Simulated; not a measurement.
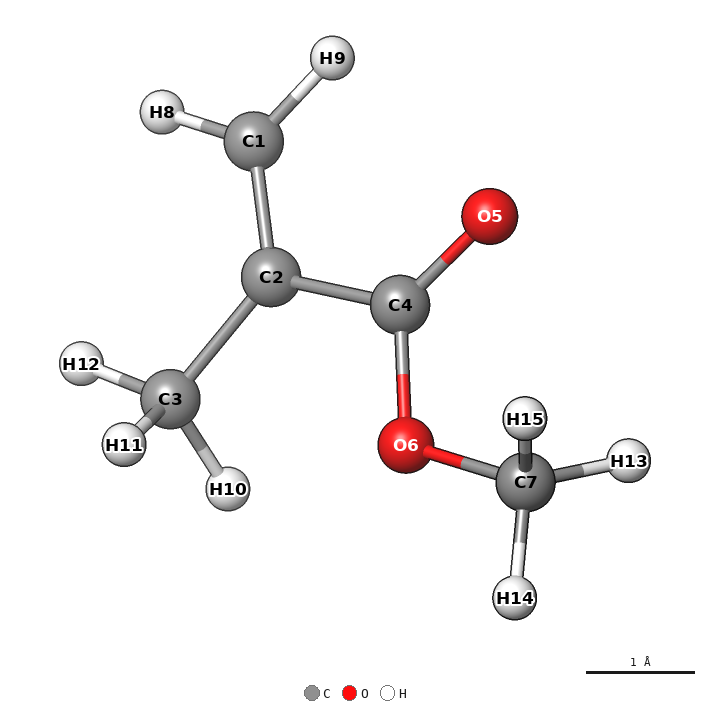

The atoms are numbered. The computed structure is the end point of a PBE-D4/def2-SVP optimisation. No frequency run is at hand to confirm it as a minimum.

Which atoms are bonded, and how long are the bonds?

```csv
bond,length (Å),order
C1–C2,1.350,double
C1–H8,1.101,single
C1–H9,1.101,single
C2–C3,1.504,single
C2–C4,1.502,single
C3–H10,1.109,single
C3–H11,1.109,single
C3–H12,1.107,single
C4–O5,1.219,double
C4–O6,1.362,single
O6–C7,1.430,single
C7–H13,1.109,single
C7–H14,1.104,single
C7–H15,1.109,single
```

The calculation behind this (15 atoms in its input) needed 22 s of wall time on 2 threads of AMD EPYC 7R13. The host was shared, and the program was a development build.
